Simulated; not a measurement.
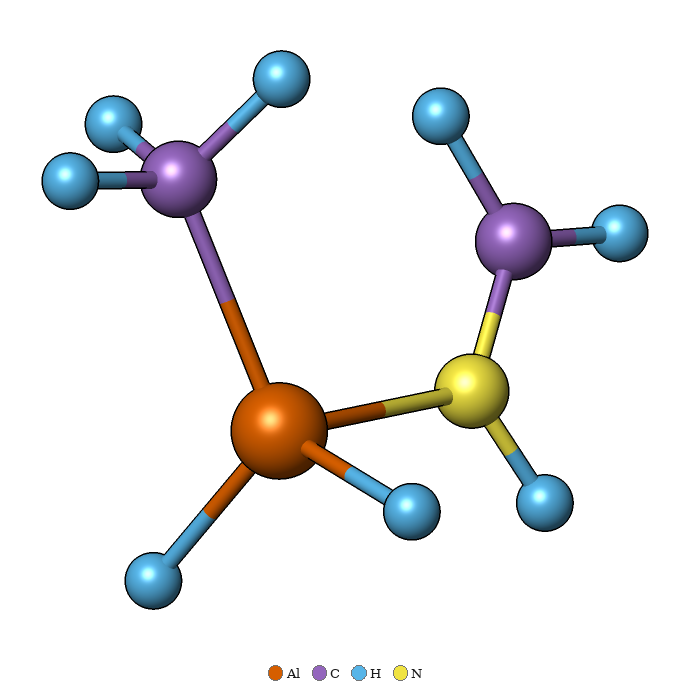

Harmonic vibrations computed with RKS PBE0-D4/def2-TZVP at a stationary point of the same level.

Question: How many imaginary frequencies does it have?

Answer: A minimum: no imaginary frequency, and the lowest mode lies at 104 cm⁻¹.

Question: How many vibrational modes are there, and where do they lie?

Answer: 30 modes: 104, 137, 145, 278, 278, 397, 406, 566, 567, 622, 725, 731, 768, 1110, 1112, 1127, 1213, 1406, 1448, 1453, 1479, 1736, 1822, 1841, 3021, 3096, 3099, 3112, 3219, 3523 cm⁻¹.

Timing: the PBE0-D4/def2-TZVP vibrational analysis behind this (12 atoms in its input) took 95 s on 4 threads of Arm Neoverse V2. The host was shared, and the program was a development build.
